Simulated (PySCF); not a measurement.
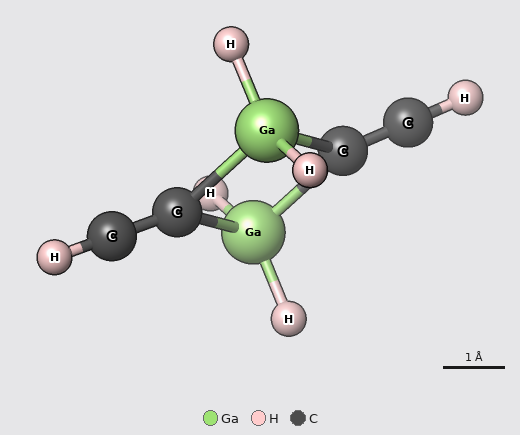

**Figure 1.** The structure as given in the input (ball-and-stick view, seen at a tilt). Sticks mark near contacts. Bond lengths as drawn: C–C 1.23 Å, C–Ga 2.10 to 2.12 Å, C–H 1.08 Å and Ga–H 1.56 Å.

**C₄H₆Ga₂: excited-state calculation**

The run: excited-state calculation of C₄H₆Ga₂. Method and program: TDDFT wB97X-D/def2-SVPD, vertical, gas phase, core orbitals frozen in the response (PySCF 2.14.0).

The geometry comes from this level: PBE0-D3(BJ)/def2-SVP. It belongs to a series of runs on one base structure; here: bridge CCH.

The input:
```
{"job": {"kind": "uv", "xc": "wB97X-D", "basis": "def2-SVPD", "ip": true, "nstates": 15}, "charge": 0, "multiplicity": 1}
Ga    -1.053970    -0.062977    -0.913419
H     -1.774301     1.298631    -1.152677
H     -1.295112    -1.472240    -1.534565
C      1.021030     0.326756    -1.131483
C      1.728610     0.566459    -2.104629
Ga     1.102175     0.059090     0.947230
H      1.345980     1.465249     1.577137
H      1.838050    -1.293568     1.195858
C     -0.960063    -0.333651     1.174550
C     -1.746026    -0.594441     2.079792
H      2.346073     0.780050    -2.961649
H     -2.436974    -0.822128     2.874836
```

The first line tells a small driver script what to run in PySCF; the rest is the geometry in Å.

Hardware: 1 CPU thread, shared host.

Launched with:
```bash
OMP_NUM_THREADS=1 python <driver script> task.json out
```

Log:
```
coarse grid: 50384 points
cycle   1  E = -4004.9789546353  dE = -5.058e-01  |g| = 6.902e-01  |ddm| = 5.733e+00
cycle   2  E = -4004.9932935003  dE = -1.434e-02  |g| = 7.194e-01  |ddm| = 1.776e+00
cycle   3  E = -4005.0542566855  dE = -6.096e-02  |g| = 6.036e-02  |ddm| = 8.711e-01
cycle   4  E = -4005.0547647494  dE = -5.081e-04  |g| = 5.038e-02  |ddm| = 2.806e-01
cycle   5  E = -4005.0553712121  dE = -6.065e-04  |g| = 1.138e-02  |ddm| = 9.636e-02
cycle   6  E = -4005.0554121820  dE = -4.097e-05  |g| = 2.205e-03  |ddm| = 3.479e-02
cycle   7  E = -4005.0554154982  dE = -3.316e-06  |g| = 6.927e-04  |ddm| = 8.353e-03
final grid: 103648 points
cycle   8  E = -4005.0561743499  dE = -2.506e-06  |g| = 8.069e-04  |ddm| = 1.786e-02
cycle   9  E = -4005.0561744513  dE = -1.014e-07  |g| = 9.264e-04  |ddm| = 2.912e-03
cycle  10  E = -4005.0561746028  dE = -1.515e-07  |g| = 1.821e-04  |ddm| = 1.427e-03
cycle  11  E = -4005.0561746247  dE = -2.186e-08  |g| = 1.300e-04  |ddm| = 4.273e-04
cycle  12  E = -4005.0561746334  dE = -8.682e-09  |g| = 3.703e-05  |ddm| = 2.894e-04
cycle  13  E = -4005.0561746347  dE = -1.381e-09  |g| = 1.382e-05  |ddm| = 1.171e-04
cycle  14  E = -4005.0561746349  dE = -1.346e-10  |g| = 3.598e-06  |ddm| = 4.436e-05
```

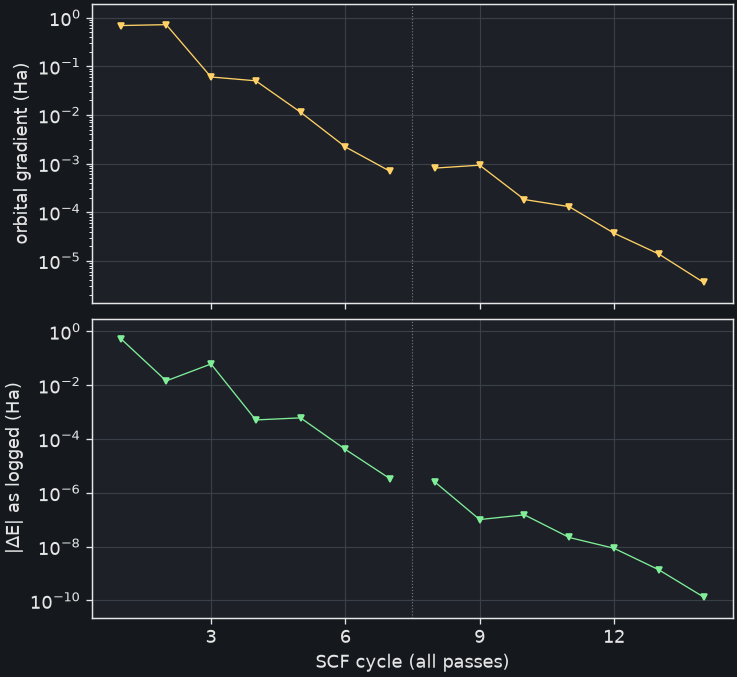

**Figure 2.** Convergence of the self-consistent field: orbital gradient and size of the energy change against the SCF cycle. The dotted line marks the change from a coarse to the final integration grid. The first 7 cycles use a coarse grid, the final grid takes over at cycle 8, and the field converges after 14 cycles in all.

```
converged SCF energy = -4005.0561746349

Static polarisability (au): isotropic 104.714, principal 83.364 99.077 131.702

Singlet excitations
state   eV       nm        f      main configurations
  1   4.8734    254.4   0.00000   H->L 0.58, H-3->L+1 0.30
  2   4.9000    253.0   0.00000   H->L+1 0.53, H-3->L 0.35
  3   5.8393    212.3   0.00003   H-1->L 0.59, H->L+2 0.19, H-5->L+1 0.09
  4   6.0245    205.8   0.10065   H-1->L+1 0.48, H-3->L+2 0.17, H-5->L 0.16
  5   6.3172    196.3   0.06962   H-2->L 0.95
  6   6.4648    191.8   0.00010   H-2->L+1 0.79
  7   6.5049    190.6   0.00000   H-3->L+1 0.35, H->L 0.33, H-6->L 0.15
  8   6.5420    189.5   0.00021   H->L+1 0.39, H-3->L 0.38, H-6->L+1 0.10
  9   6.7337    184.1   0.00003   H-1->L+2 0.76, H-5->L+6 0.16
 10   7.0241    176.5   0.00001   H-1->L+6 0.53, H-5->L+2 0.41
 11   7.2272    171.6   0.00047   H->L+2 0.37, H-1->L 0.34, H-5->L+1 0.19
 12   7.2830    170.2   0.00083   H-4->L+1 0.64, H-7->L 0.23
 13   7.3249    169.3   0.21486   H-4->L 0.80, H-2->L+2 0.12
 14   7.4572    166.3   0.04778   H-5->L 0.55, H-1->L+1 0.36
 15   7.6131    162.9   0.00000   H->L+4 0.81

Triplet excitations (Tamm-Dancoff, eV): 4.4645 4.5281 4.5468 4.5921
Vertical ionisation energy (delta-SCF) = 9.9309 eV
Vertical electron affinity (delta-SCF) = -0.0028 eV
```

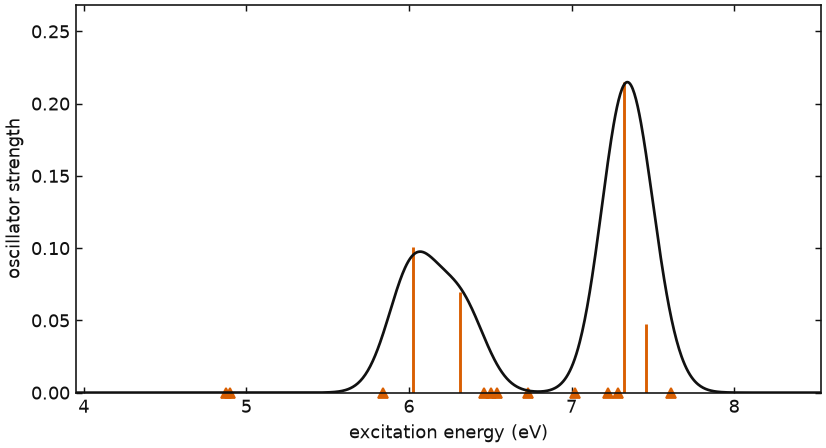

**Figure 3.** Computed excitations as sticks (degenerate states added up, dark ones marked on the axis), with a Gaussian envelope of 0.35 eV full width at half maximum, scaled to the tallest. Of the 15 states the lowest lies at 4.87 eV (f = 0.000); the strongest line is at 7.32 eV, or 169 nm (f = 0.215).

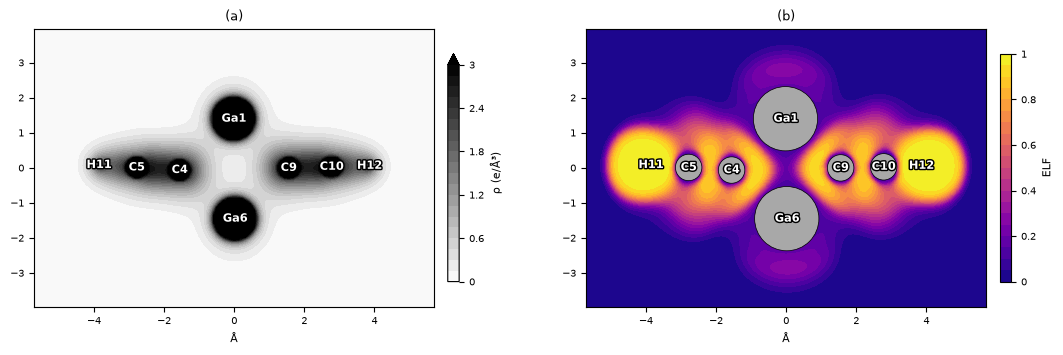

**Figure 4.** (a) electron density; (b) ELF on the plane of atoms Ga6, C9 and C10. Grey discs, where drawn, cover atomic cores. The section cuts through Ga, C and H sites. C–C (1.23 Å): ρ at the midpoint is about 2.7 e/Å³; the ELF peaks at about 0.85 between the atoms; a multiple bond by its length, whose ELF region spreads away from the axis. C–Ga (2.10 Å): ρ is about 0.53 e/Å³ halfway; the ELF peaks at about 0.90 in the valence shell of C, 0.7 Å from its nucleus, and is about 0.40 at the midpoint. C–H (1.08 Å): ρ is about 2 e/Å³ halfway; the ELF climbs to about 1 towards the hydrogen, as it does in any bond to H (a covalent bond by its length).

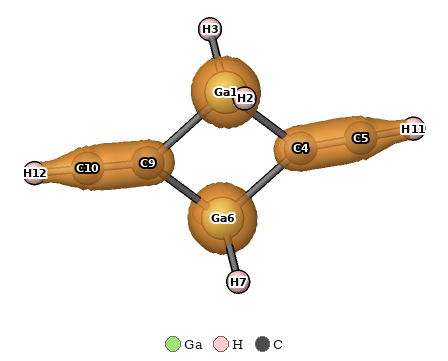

**Figure 5.** Isosurface of the total electron density at 1.5 e/Å³ (orange), seen at a tilt. At this value the surface falls into eight separate pieces. It is pinched off along the C–Ga (2.10 Å) and Ga–H (1.56 Å) contacts. On the grid the lowest density along these lines, outside the cores, is 2.6 e/Å³ (C–C, 1.23 Å), 0.51 e/Å³ (C–Ga, 2.10 Å), 1.9 e/Å³ (C–H, 1.08 Å) and 0.79 e/Å³ (Ga–H, 1.56 Å).

Results in brief:

- outcome: converged
- total energy: −4005.056175 hartree
- HOMO: −9.73 eV
- LUMO: −0.03 eV
- dipole moment: 0.26 D
- mean polarisability: 104.71 a.u.
- vertical ionisation energy: 9.93 eV
- vertical electron affinity: 0.00 eV
- lowest singlet excitation: 4.87 eV
- wall time: 4.4 min
- peak memory: 1.2 GiB

Notes:

Spin–orbit coupling is left out, which matters for the heavy atoms.

Hardware used: one thread of Arm Neoverse V1. The machine was shared with other jobs.
